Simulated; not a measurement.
# Run report: Fe, single-point calculation

- system: Fe (Im-3m, 1 atom in the cell)
- method: DFT PBEsol, spin-orbit coupling, plane waves, PAW

It belongs to a series of runs on one base structure; here: spin-orbit coupling, moments along [1, 1, 1]. Figures and captions count atoms from 1; the log counts them from 0 in places.

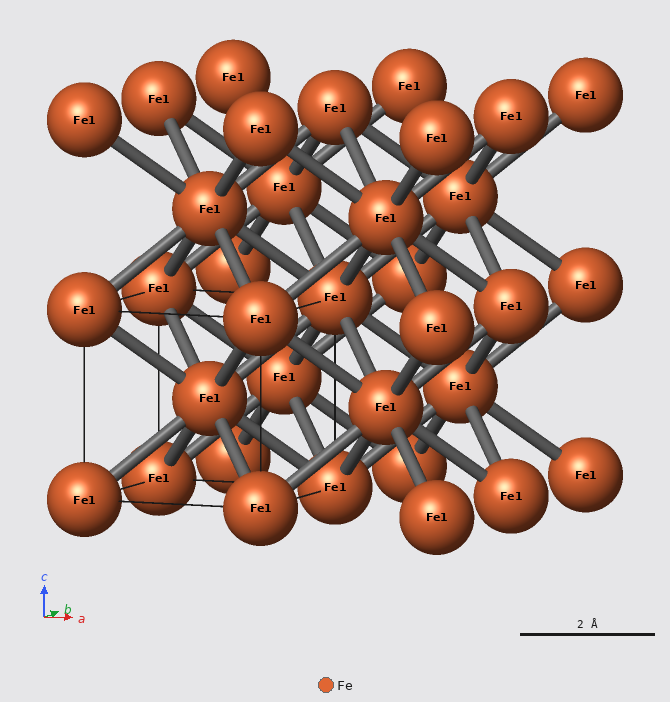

Fig. 1: The input geometry (ball-and-stick view of the cell 2 times as large as that of the calculation, set on its symmetry axes, repeated 2 × 2 × 2, seen slightly off an axis; atoms are numbered from 1 in the order of the input). Near neighbours in the crystal (not all of them lie inside the picture): Fe has 8 Fe at 2.49 Å.

## Input
```yaml
crystal:
  lattice:
    - [-1.4350019627, 1.4350019627, 1.4350019627]
    - [1.4350019627, -1.4350019627, 1.4350019627]
    - [1.4350019627, 1.4350019627, -1.4350019627]
  atoms:
    - { symbol: Fe, position: [0.0, 0.0, 0.0], spin: 2.54, spin_axis: [1.0, 1.0, 1.0] }
basis:
  ecutwfc: 420
  ecutrho_ratio: 4
kpoints:
  mp_grid: { grid: [16, 16, 16] }
hamiltonian:
  xc: pbesol
scf:
  occupations: { method: gaussian, width: 0.05 }
  lower_state_search: "off"
  convergence: { dr2_threshold: 1.0e-09 }
output:
  forces: true
  stress: true
  eigenvalues: true
  populations: true
magnetization:
  noncollinear: true
  spin_orbit: true
checkpoint:
  read: start.run
  write: ck
  compress: false
  write_wavefunctions: false
  write_every: 100000
```

Launched with:
```bash
dft run input.yaml --threads 4 --pin off --max-ram 9216MiB --backend cpu --events-out ev --progress --plain --runs-dir out
```

## What the program printed
```
Warning: output.stress: scf.convergence.dr2_threshold = 1e-9 eV is looser than the 1e-10 eV advised for a printed stress (1e-10 eV for each atom of the cell: 1). What an SCF threshold leaves in a stress goes as its square root, and in the free energy as the threshold itself, and one threshold admits the most on a small cell: of the crystals measured, under no hybrid functional and no lock of the moments, on runs that ended without the residual-converged pass, on stresses that held no estimate of that error, the worst erred by over 100 MPa in a component at 1e-7 eV an atom and by under 5 at 1e-10. Set scf.convergence.dr2_threshold to 1e-10 eV or tighter. The threshold is an SCF's pass mark: one that does not reach it within its budget of iterations ends unconverged, or closes short of it on a stop that the run arms, and scf.convergence.dr2_threshold's page says what that costs each kind of run
Warning: checkpoint.read: spin treatment differs: saved collinear, current noncollinear; the saved charge density seeds this run and the saved magnetisation is carried along the axis that this deck's starting moments share; the saved density holds an absolute magnetisation of 2.4e0 μB; saved orbitals and DFT+U occupations are not carried; the saved PAW projector densities are carried along that axis
checkpoint.read: the saved state was converged on other pseudopotentials: Fe (saved Fe.paw, this run Fe.paw#standard-fr). This run starts from its density and magnetisation, put in terms of the run's own files where they differ, and converges on those files alone; saved orbitals are not used
Engine: dft, x86_64-unknown-linux-gnu
Pseudopotentials: kind: paw_fr
Pseudopotential: Fe, paw_fr, valence charge 16, recommended cutoff 420 eV (normal), Fe.paw#standard-fr
Functional definition: PBEsol
  exchange = pbesol_x
  correlation = pbesol_c
Crystal: 1 atoms, lattice volume = 11.820 Å³
Basis set: ecut = 420 eV, 225 PW (Γ), exchange–correlation on 36×36×36 points (8 copies of the dense FFT grid, shifted against one another)
Bands: 24, of which v1, the nominal top of the filled ones, is band 16 counted from 1 (15 counted from 0)
Symmetry: 6 space group operations + 6 with time reversal
Magnetic group: BNS 166.101 (UNI 1331), of the structure as read, at distance tolerance 2.3e-5 Å
k-points: 417 of 4096 (time reversal used)
Projection manifold: j_resolved (fully-relativistic pseudo-atomic orbitals)
Non-local potential: Fe, projectors of the file, l = 0: 3, l = 1: 4, l = 2: 6, l = 3: 2
PAW form: soft (Blöchl's): semilocal exchange-correlation on the pseudo side does not see the compensation charge
PAW frozen core: Fe, regenerated for the run's functional, and the local potential with it (the file was generated under x = pbe(κ = 0.804, μ = 0.2195149727645171), c = pbe(β = 0.06672455060314922))
PAW one-centre angular grid: Fe, 590 points (default); XC on 64 Gauss nodes
Initial density: read from a saved state, or passed on in memory by an earlier SCF of this step, an earlier step, the calling program or the single point that the run made first
Starting moments: Σ|m| = 2.54 μB on 1 of 1 site; this step starts from the density that it was given
Initial wavefunctions: pseudopotential atomic-orbital guess
Functional: x = pbesol(κ = 0.804, μ = 0.12345679012345678), c = pbesol(β = 0.046)
iter 1 solved again at ethr=3.88e-6 eV; its pass at ethr=3.10e-3 eV (dr2=6.21e-4 eV) is discarded
SCF iter   1: F=—  HF=-4448.988518 eV  |F-HF|=—  |Δ(HF+E_count)|=         —  Δρ=4.23e-3  dr2=4.33e-4  dr2_m=2.50e-5  ethr=3.88e-6  |M|=2.27e0 ∫|m|=2.37e0 μB  |m|>n=0.0e0 m-floor=0.0e0 τ_xc=2.1e-15 mc-row=0.0e0  β_m=0.30  ⟨swp⟩=2.1  Hψ=69248  notcnv=0
preconditioner: auto → none  [metal: Δε(μ)=0.011 eV  Ē_g=9.908 eV  σ=0.050 eV  W_gap=0.12  n_scr=0 (ndim 8)  ℏωp=30.5 eV  f_vac=0.000  D(μ)=0.88/eV (n_scr^D=12)]
SCF iter   2: F=—  HF=-4448.988147 eV  |F-HF|=—  |Δ(HF+E_count)|=   3.70e-4  Δρ=2.81e-3  dr2=1.62e-4  dr2_m=1.62e-5  ethr=2.70e-6  |M|=2.27e0 ∫|m|=2.37e0 μB  |m|>n=0.0e0 m-floor=0.0e0 τ_xc=2.0e-4 mc-row=0.0e0  β_m=0.55  ⟨swp⟩=2.6  Hψ=13461  notcnv=0
SCF iter   3: F=—  HF=-4448.987938 eV  |F-HF|=—  |Δ(HF+E_count)|=   2.10e-4  Δρ=4.72e-4  dr2=6.27e-6  dr2_m=1.19e-6  ethr=1.01e-6  |M|=2.27e0 ∫|m|=2.37e0 μB  |m|>n=0.0e0 m-floor=0.0e0 τ_xc=6.9e-4 mc-row=0.0e0  β_m=0.60  ⟨swp⟩=3.0  Hψ=18932  notcnv=0
SCF iter   4: F=—  HF=-4448.987946 eV  |F-HF|=—  |Δ(HF+E_count)|=   8.25e-6  Δρ=5.16e-4  dr2=2.25e-5  dr2_m=1.35e-6  ethr=3.92e-8  |M|=2.27e0 ∫|m|=2.37e0 μB  |m|>n=0.0e0 m-floor=0.0e0 τ_xc=7.9e-4 mc-row=0.0e0  β_m=0.60  ⟨swp⟩=2.0  Hψ=16700  notcnv=0
SCF iter   5: F=—  HF=-4448.987945 eV  |F-HF|=—  |Δ(HF+E_count)|=   1.26e-6  Δρ=2.32e-5  dr2=1.45e-8  dr2_m=4.39e-8  ethr=3.92e-8  |M|=2.27e0 ∫|m|=2.37e0 μB  |m|>n=0.0e0 m-floor=0.0e0 τ_xc=8.9e-4 mc-row=0.0e0  β_m=0.80  ⟨swp⟩=2.8  Hψ=15758  notcnv=0
SCF iter   6: F=—  HF=-4448.987943 eV  |F-HF|=—  |Δ(HF+E_count)|=   1.32e-6  Δρ=8.76e-6  dr2=3.62e-9  dr2_m=6.24e-9  ethr=9.04e-11  |M|=2.27e0 ∫|m|=2.37e0 μB  |m|>n=0.0e0 m-floor=0.0e0 τ_xc=9.1e-4 mc-row=0.0e0  β_m=0.90  ⟨swp⟩=2.1  Hψ=16487  notcnv=0
SCF iter   7: F=-4448.987943 eV  HF=-4448.987943 eV  |F-HF|=4.81e-10  |Δ(HF+E_count)|=   1.02e-8  Δρ=3.14e-6  dr2=8.54e-10  dr2_m=2.65e-11  ethr=6.25e-12  |M|=2.27e0 ∫|m|=2.37e0 μB  |m|>n=0.0e0 m-floor=0.0e0 τ_xc=9.3e-4 mc-row=0.0e0  ⟨swp⟩=4.5  Hψ=33246  notcnv=0
SCF 1 converged in 7 iterations: F = -4448.987943 eV  dr2 = 8.54e-10
  greatest PAW one-centre occupation: 1.000 electrons in one spin orbital (limit 2), on the Fe atom at site 0 (counted from 0), in its partial waves of l = 0
SCF converged after 7 iterations
Magnetization: |M| = 2.2683 μB,  M = (+1.3096, +1.3096, +1.3096) μB
Absolute magnetization: 2.3723 μB (∫|m|, with the PAW one-centre terms)
  site 0: m = (+1.3326, +1.3326, +1.3326) μB, |m| = 2.3081 μB  (R = 1.03 Å)
Free energy (F): -4448.987943 eV
Harris-Foulkes:  -4448.987943 eV  (|F-HF|=4.81e-10)
Internal energy: -4448.986843 eV  (E = F + TS)
E sigma→0 (E₀):  -4448.987393 eV
Entropy (-TS):   -0.001101 eV (-1.101 meV/atom)
Fermi energy:    17.483632 eV
--- Per-component energies (eV) ---
  E_band       = -225.674171
  E_kinetic    = 349.348781
  E_local      = -2112.630303  (includes V_loc(G=0)·N_el)
  E_nonlocal   = 220.229693
  E_hartree    = 882.894118
  E_xc         = -116.627636
  E_vxc        = -150.775199  (∫ρ·V_xc dr)
  E_paw        = -1335.218331  (= ΣΔE_a)
  E_vpaw       = -297.634392  (= ΣTr[D̂ρ^β])
  E_aug_tail   = 0.000781  (compensation charges beyond the density's cutoff)
  E_ewald      = -2337.164033
  E_core_change = 0.180089  (= ΣΔE_core)
  E_smearing   = -0.001101  (= −TS)
  E_closure    = 0.000000  (closes the sum)
  Σ components = -4448.987943   (vs F -4448.987943, Δ=0.00e0)
--- Forces (eV/Å), atoms counted from 1 ---
  atom   1  Fe    -0.00000000     0.00000000     0.00000000
  max |Σ_I F_I| component: 1.01e-18 eV/Å
--- Stress (GPa, compression-positive) ---
      -15.274182       0.000868       0.000868
        0.000868     -15.274182       0.000868
        0.000868       0.000868     -15.274182
  P = ⅓ Tr σ = -15.2742 GPa (-152.742 kbar)
--- Band table (eV; the first three rows and the last of 417) ---
  k-point 0: bands = ["-70.2638", "-67.5722", "-36.9118", "-36.4579", "-35.7103", "-33.8696", "-33.4210", "-33.0667", "9.1103", "9.3541", "15.2014", "15.2314", "15.2602", "16.4395", "16.4399", "17.2285", "17.2576", "17.2812", "19.1548", "19.1548", "41.3399", "41.3402", "41.3403", "41.4079"]
  k-point 1: bands = ["-70.2612", "-67.5694", "-36.9158", "-36.4681", "-35.7143", "-33.8747", "-33.4330", "-33.0712", "9.2680", "9.5130", "15.1768", "15.2371", "15.3164", "16.3979", "16.4431", "17.1941", "17.2540", "17.3488", "19.0987", "19.1586", "40.4524", "40.5328", "41.1784", "41.2042"]
  k-point 2: bands = ["-70.2538", "-67.5614", "-36.9277", "-36.4971", "-35.7255", "-33.8896", "-33.4674", "-33.0832", "9.7293", "9.9798", "15.0671", "15.2046", "15.5556", "16.3071", "16.4540", "17.0573", "17.2029", "17.6122", "18.9695", "19.1717", "38.2482", "38.5914", "40.4437", "40.5325"]
  k-point 416: bands = ["-70.1456", "-67.4440", "-37.1645", "-36.7169", "-35.9824", "-34.1578", "-33.7163", "-33.3676", "12.8394", "12.8394", "14.6584", "14.6585", "17.5167", "17.5511", "17.5864", "19.8275", "19.8631", "19.8985", "26.8262", "26.8978", "27.0305", "27.2651", "27.3352", "27.3899"]
--- Löwdin populations: 1 site ---
  site symbol       q [e]
     0     Fe     15.7756
  spilling = 0.014025 (of n_electrons = 16.000000)
```

## File populations.tsv
```
# site	symbol	l	j	q
# orbitals = lowdin
# n_electrons = 16.000000
# spilling = 0.014025
0	Fe	0_3S	0.5	1.987123
0	Fe	0_4S	0.5	0.925473
0	Fe	1_3P	0.5	1.998901
0	Fe	1_3P	1.5	3.997601
0	Fe	2_3D	1.5	2.803355
0	Fe	2_3D	2.5	4.063146
```

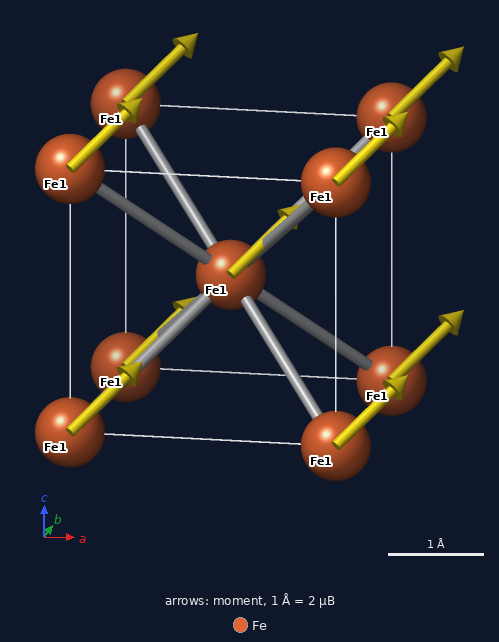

Fig. 2: Magnetic moments of the sites as yellow arrows (ball-and-stick view of the cell 2 times as large as that of the calculation, set on its symmetry axes, seen slightly off an axis; atoms are numbered from 1 in the order of the input); small moments hardly show. Site moments: Fe1 (2.24 μB). They are counted near the atoms and needn't add up to the moment of the cell.

## Key numbers

```tsv
quantity	value
outcome	converged
space group (tolerance 0.01 Å)	Im-3m (229)
electrons treated	16
free energy	−4448.9879 eV
Fermi energy	17.484 eV
gap on the k-point mesh	none (metallic)
net moment of the cell	2.27 μB
integrated absolute moment	2.37 μB
pressure	−15.27 GPa
largest force (length of the vector)	under 0.001 eV/Å
hardware	4 threads of Intel Xeon @ 2.50GHz (Skylake/Cascade Lake), 189 GiB of memory available, shared host
wall time	22 s (CPU time 77 s)
peak memory	0.63 GiB
```

Warnings of the run: the SCF threshold is looser than advised for the printed stress. The cell is under a tension of 15.3 GPa at this level, so it is not at its equilibrium volume.
